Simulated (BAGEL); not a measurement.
# PH2 (SMILES [PH2]): NEVPT2(7,6)/6-31G(d) (density fitting with cc-pvqz-jkfit, spherical functions)

What is the vertical doublet–quartet gap of PH2 at NEVPT2(7,6)/6-31G* (density fitting with cc-pvqz-jkfit, spherical functions)? 

The calculation is run with BAGEL 1.2.2.

3 further runs of the same task are left out: 1 that didn't finish, 2 set aside as unsound or not needed.

## Step 1: The structure to begin with

The species is PH2 (3 atoms), meant as a doublet with charge 0. SMILES: `[PH2]`. Geometry: relaxed at PBE0-D4/def2-TZVP.

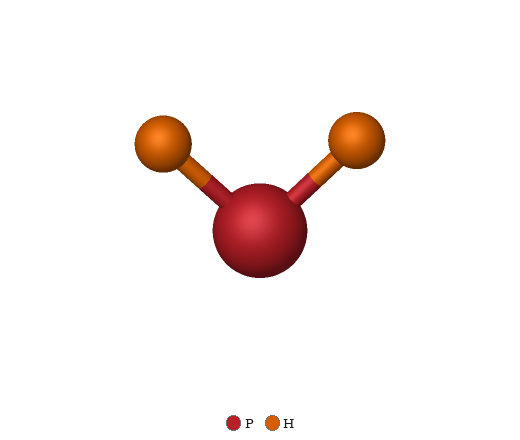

The structure, seen from a chosen angle (phosphorus red, hydrogen orange).

## Step 2: A single-point energy at NEVPT2(7,6)/6-31G(d) (density fitting with cc-pvqz-jkfit, spherical functions)

input.json

```json
{ "bagel" : [

{
  "title" : "molecule",
  "basis" : "6-31gs.json",
  "df_basis" : "cc-pvqz-jkfit",
  "angstrom" : true,
  "geometry" : [
    { "atom" : "P", "xyz" : [       0.525730,      -0.309370,       0.258210 ] },
    { "atom" : "H", "xyz" : [       0.114640,       1.051490,       0.176750 ] },
    { "atom" : "H", "xyz" : [      -0.640370,      -0.742120,      -0.434970 ] }
  ]
},

{ "title" : "hf", "charge" : 1 },

{ "title" : "casscf", "nstate" : 1, "nact" : 6, "nclosed" : 5, "nspin" : 1, "maxiter" : 200, "natocc" : true },

{ "title" : "nevpt2", "nstate" : 1, "nact" : 6, "nclosed" : 5, "nspin" : 1, "maxiter" : 200, "natocc" : true, "ncore" : 5 },

{ "title" : "print", "file" : "orbitals.molden", "orbitals" : true }

]}
```

The basis set 6-31G* is read from a file made from the Basis Set Exchange's data (not shown).

The run is started by

```console
$ BAGEL_NUM_THREADS=1 BAGEL input.json > input.out
```

Output:

```text
* using 1 threads per process

  ===============================================================
  ===============================================================

  *** Geometry ***

  { "atom" : "P", "xyz" : [      0.993486,     -0.584625,      0.487946 ] },
  { "atom" : "H", "xyz" : [      0.216638,      1.987028,      0.334009 ] },
  { "atom" : "H", "xyz" : [     -1.210124,     -1.402404,     -0.821974 ] },

  Number of auxiliary basis functions:      250

  Since a DF basis is specified, we compute 2- and 3-index integrals:
    o Being stored without compression. Storage requirement is 0.001 GB

  Number of basis functions:       22
  Number of electrons      :       17

    * METHOD: MOLECULE                             0.04

  *** RHF ***

  === Nuclear Repulsion ===
    11.4083856825

      * DIIS with orbital gradients will be used.

  === RHF iteration (6-31gs.json) ===
      0       -341.46735041          0.01901813           0.00
      1       -341.50320262          0.00392934           0.00
      2       -341.50440068          0.00085011           0.00
      3       -341.50448001          0.00016202           0.00
      4       -341.50448355          0.00002526           0.00
      5       -341.50448363          0.00000404           0.00
      6       -341.50448363          0.00000038           0.00
      7       -341.50448364          0.00000008           0.00
      8       -341.50448364          0.00000001           0.00
    * SCF iteration converged.

    * Permanent dipole moment:
           (    0.313735,    -0.184619,     0.154092) a.u.

    * METHOD: HF                                   0.05

  ---------------------------
      CASSCF calculation
  ---------------------------

    * nstate   :      1
    * nclosed  :      5
    * nact     :      6
    * nvirt    :     11
  === CASSCF iteration (6-31gs.json) ===

    * Using the second-order algorithm

      0  0      -341.84387858     3.10e-02      0.01

      1  0      -341.87611695     3.80e-03      0.02

      2  0      -341.87940647     7.32e-04      0.02

      3  0      -341.87978730     3.53e-04      0.02

      4  0      -341.87990758     2.05e-04      0.02

      5  0      -341.87994456     1.20e-04      0.02

      6  0      -341.87995587     6.98e-05      0.02

      7  0      -341.87995933     3.98e-05      0.02

      8  0      -341.87996039     2.25e-05      0.02

      9  0      -341.87996071     1.26e-05      0.02

     10  0      -341.87996081     7.01e-06      0.02

     11  0      -341.87996084     3.90e-06      0.02

     12  0      -341.87996085     2.16e-06      0.02

     13  0      -341.87996086     1.20e-06      0.02

     14  0      -341.87996086     6.65e-07      0.02

     15  0      -341.87996086     3.68e-07      0.02

     16  0      -341.87996086     2.04e-07      0.02

     17  0      -341.87996086     1.13e-07      0.02

     18  0      -341.87996086     6.25e-08      0.02

     19  0      -341.87996086     3.46e-08      0.02

     20  0      -341.87996086     1.91e-08      0.02

     21  0      -341.87996086     1.06e-08      0.02

     22  0      -341.87996086     5.96e-09      0.02

    * Second-order optimization converged. *

     guess   0:   closed 111...               open ...1..

  === FCI iteration ===

      0  0      -341.84317550     1.23e-02      0.00
      1  0      -341.87879133     2.58e-03      0.00
      2  0      -341.87991675     4.39e-04      0.00
      3  0      -341.87995697     1.30e-04      0.00
      4  0      -341.87996065     3.23e-05      0.00
      5  0      -341.87996085     7.63e-06      0.00
      6  0      -341.87996086     1.69e-06      0.00
      7  0      -341.87996086     3.04e-07      0.00
      8  0      -341.87996086     5.96e-08      0.00
      9  0      -341.87996086     1.18e-08      0.00
     10  0      -341.87996086     2.67e-09      0.00
     11  0      -341.87996086     5.12e-10      0.00
     12  0 *    -341.87996086     8.35e-11      0.00

     * ci vector, state   0, <S^2> = 0.7500
       222a..     0.9842532857
       22.a2.     0.0746834335
       2.2a.2     0.0538838017
       2ababa     0.0519715717
       22.a.2     0.0519581351
       2baaba     0.0518590054
       2baaab     0.0513410852
       2abaab     0.0503744677

    * METHOD: CASSCF                               0.52

    * freezing 5 orbitals

  === DF-NEVPT2 calculation ===

    * 3-index integral transformation done
    * assembly done

      NEVPT2 correlation energy:   -0.0603479095      0.00

          (+0)      0.0000000000
          (+0)'     0.0000000000
          (+1)      0.0000000000
          (+1)'     0.0000000000
          (+2)      0.0000000000
          (-1)      0.0000000000
          (-1)'    -0.0322107656
          (-2)     -0.0281371439

      NEVPT2 total energy:       -341.9403087672

    * METHOD: NEVPT2                               0.23

    * METHOD: PRINT                                0.00

  ===============================================================
```

It took 1 s on 1 thread of Arm Neoverse V2, shared host.

## Step 3: The quartet

input.json

```json
{ "bagel": [

{
  "title": "molecule",
  "basis": "6-31gs.json",
  "df_basis": "cc-pvqz-jkfit",
  "angstrom": true,
  "geometry": [
    { "atom": "P", "xyz": [    0.525730,   -0.309370,    0.258210 ] },
    { "atom": "H", "xyz": [    0.114640,    1.051490,    0.176750 ] },
    { "atom": "H", "xyz": [   -0.640370,   -0.742120,   -0.434970 ] }
  ]
},
{ "title": "hf", "charge": 1 },
{ "title": "casscf", "nstate": 1, "nact": 6, "nclosed": 5, "nspin": 3, "maxiter": 200, "natocc": true },
{ "title": "nevpt2", "nstate": 1, "nact": 6, "nclosed": 5, "nspin": 3, "maxiter": 200, "natocc": true, "ncore": 5 },
{ "title": "print", "file": "orbitals.molden", "orbitals": true }

]}
```

The basis set 6-31G* is read from a file made from the Basis Set Exchange's data (not shown).

The run is started by

```console
$ BAGEL_NUM_THREADS=1 BAGEL input.json > input.out
```

Output:

```text
* using 1 threads per process

  ===============================================================
  ===============================================================

  *** Geometry ***

  { "atom" : "P", "xyz" : [      0.993486,     -0.584625,      0.487946 ] },
  { "atom" : "H", "xyz" : [      0.216638,      1.987028,      0.334009 ] },
  { "atom" : "H", "xyz" : [     -1.210124,     -1.402404,     -0.821974 ] },

  Number of auxiliary basis functions:      250

  Since a DF basis is specified, we compute 2- and 3-index integrals:
    o Being stored without compression. Storage requirement is 0.001 GB

  Number of basis functions:       22
  Number of electrons      :       17

    * METHOD: MOLECULE                             0.04

  *** RHF ***

  === Nuclear Repulsion ===
    11.4083856825

      * DIIS with orbital gradients will be used.

  === RHF iteration (6-31gs.json) ===
      0       -341.46735041          0.01901813           0.00
      1       -341.50320262          0.00392934           0.00
      2       -341.50440068          0.00085011           0.00
      3       -341.50448001          0.00016202           0.00
      4       -341.50448355          0.00002526           0.00
      5       -341.50448363          0.00000404           0.00
      6       -341.50448363          0.00000038           0.00
      7       -341.50448364          0.00000008           0.00
      8       -341.50448364          0.00000001           0.00
    * SCF iteration converged.

    * Permanent dipole moment:
           (    0.313735,    -0.184619,     0.154092) a.u.

    * METHOD: HF                                   0.05

  ---------------------------
      CASSCF calculation
  ---------------------------

    * nstate   :      1
    * nclosed  :      5
    * nact     :      6
    * nvirt    :     11
  === CASSCF iteration (6-31gs.json) ===

    * Using the second-order algorithm

      0  0      -341.62965937     2.31e-02      0.01

      1  0      -341.65362376     1.67e-03      0.02

      2  0      -341.65461243     3.89e-04      0.02

      3  0      -341.65466154     1.37e-04      0.02

      4  0      -341.65466611     4.55e-05      0.02

      5  0      -341.65466656     1.48e-05      0.02

      6  0      -341.65466660     4.74e-06      0.02

      7  0      -341.65466661     1.51e-06      0.02

      8  0      -341.65466661     4.82e-07      0.02

      9  0      -341.65466661     1.53e-07      0.02

     10  0      -341.65466661     4.88e-08      0.02

     11  0      -341.65466661     1.55e-08      0.02

     12  0      -341.65466661     4.90e-09      0.02

    * Second-order optimization converged. *

     guess   0:   closed 11....               open ..111.

  === FCI iteration ===

      0  0      -341.63277812     1.54e-02      0.00
      1  0      -341.65399158     2.58e-03      0.00
      2  0      -341.65462691     6.23e-04      0.00
      3  0      -341.65466548     1.20e-04      0.00
      4  0      -341.65466658     1.92e-05      0.00
      5  0      -341.65466661     2.72e-06      0.00
      6  0      -341.65466661     3.94e-07      0.00
      7  0      -341.65466661     6.31e-08      0.00
      8  0      -341.65466661     1.15e-08      0.00
      9  0      -341.65466661     2.10e-09      0.00
     10  0      -341.65466661     2.96e-10      0.00
     11  0 *    -341.65466661     7.15e-11      0.00

     * ci vector, state   0, <S^2> = 3.7500
       22aaa.    -0.9857144248
       2a2a.a     0.0994183048
       2.aaa2    -0.0603152680
       2aaa.2     0.0560193256

    * METHOD: CASSCF                               0.27

    * freezing 5 orbitals

  === DF-NEVPT2 calculation ===

    * 3-index integral transformation done
    * assembly done

      NEVPT2 correlation energy:   -0.0565588113      0.00

          (+0)      0.0000000000
          (+0)'     0.0000000000
          (+1)      0.0000000000
          (+1)'     0.0000000000
          (+2)      0.0000000000
          (-1)      0.0000000000
          (-1)'    -0.0293195332
          (-2)     -0.0272392781

      NEVPT2 total energy:       -341.7112254196

    * METHOD: NEVPT2                               0.21

    * METHOD: PRINT                                0.00

  ===============================================================
```

Run time: 0.72 s. Hardware: 1 thread of Arm Neoverse V2, shared host.

## Step 4: What came out

At NEVPT2(7,6)/6-31G* (density fitting with cc-pvqz-jkfit, spherical functions), 5 core orbitals frozen:

| quantity | value |
| --- | --- |
| doublet: total energy | -341.94031 Eh |
| quartet: total energy | -341.71123 Eh |
| vertical energy of the quartet above the doublet | 6.234 eV |

In words: At this shape the quartet lies 6.23 eV (601 kJ/mol) above the doublet.
